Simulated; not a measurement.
# Structure of TiSi

TiSi (space group Pmma, No. 51), a = 4.622 Å, b = 2.658 Å and c = 4.626 Å. The picture shows the structure after relaxing cell and atoms with PBEsol.

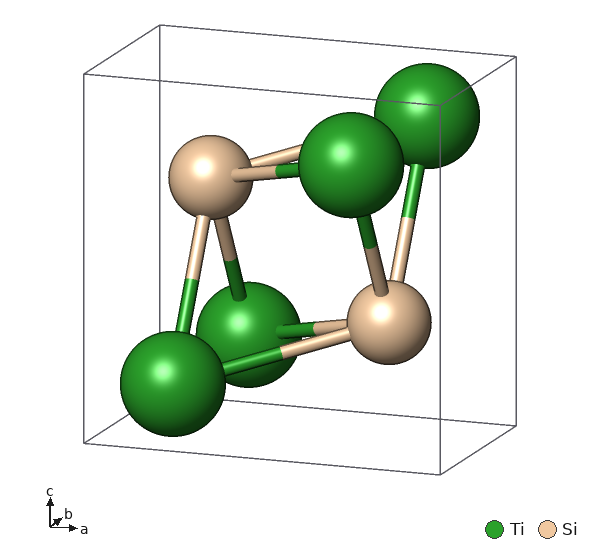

An atom on a face belongs half to this cell, one on an edge a quarter and one at a corner an eighth, since the neighbouring cells share it. That gives:

| element | place | drawn | share of each | atoms |
| --- | --- | --- | --- | --- |
| Ti | on a face | 4 | 1/2 | 2 |
| Si | inside | 2 | 1 | 2 |

So the cell holds 2 Ti and 2 Si, which is two formula units of TiSi.

Its volume is 56.83 Å³ and the atoms in it weigh 151.90 u, so the density is 151.90 × 1.6605 / 56.83 = 4.44 g/cm³.

This arrangement was built for the calculation; it isn't taken from a measured crystal.

Measured cost: 35 s on 4 threads of Arm Neoverse V2, shared host (cell relaxation, PBEsol, TiSi, 4 atoms, k-mesh 12×8×8, cutoff 420 eV).
